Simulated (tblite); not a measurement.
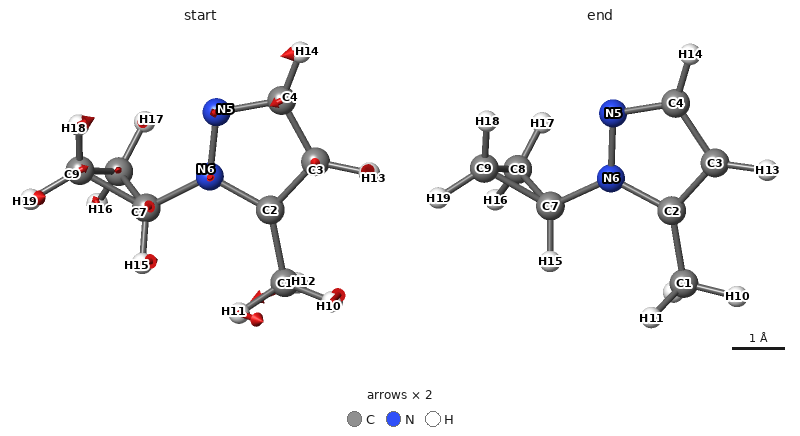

The structure of C₇H₁₀N₂ before (left) and after (right) a relaxation, at one scale. The red arrows give the displacements, 2 times their true length.

Style: ball-and-stick. Shown at a tilt.

Method: GFN2-xTB geometry optimisation, gas phase (tblite). 

### Summarise the run.

Over 83 geometry steps the energy falls by 57.3 kJ/mol. H12 moves most after the best rigid fit: 0.49 Å. Largest moves by element: H 0.49 Å, C 0.15 Å, N 0.08 Å. Some distances before and after: N6–C7 1.473 → 1.421 Å, C8–H17 1.129 → 1.078 Å, C4–N5 1.357 → 1.318 Å, C9–H19 1.116 → 1.079 Å. Bond angles that change, for instance: C8–C9–H19 111.8° → 119.0°, N6–C7–C8 112.4° → 119.0°, C3–C4–N5 105.0° → 110.9°. Groups turn about C1–C2 by about 25°. The run took 0.59 s on 1 thread of AMD EPYC 7R43 64-Core Processor, with other jobs on the host.
